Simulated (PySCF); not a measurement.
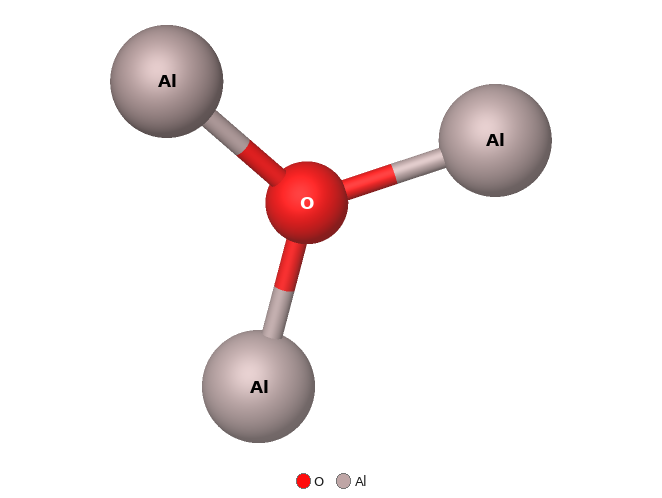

Figure made from data computed with PySCF.

Rendered structure (ball-and-stick style). Every bond is drawn as one stick, whatever its order.

Charge +1, singlet.

Q: Count the atoms of each element.

A: Al3O(+), 4 atoms: 3 aluminium and 1 oxygen.

Q: How many atoms are distinct by symmetry?

A: 2: 1 O, 3 Al.

Q: Count the bonded pairs by element.

A: 3 Al–O. Sticks follow a distance rule.

Q: Give the symmetry (Schoenflies symbol).

A: D3h.

Cost: the PySCF run behind this (4 atoms in its input) took 13 s of wall time on 4 threads (processor not recorded).
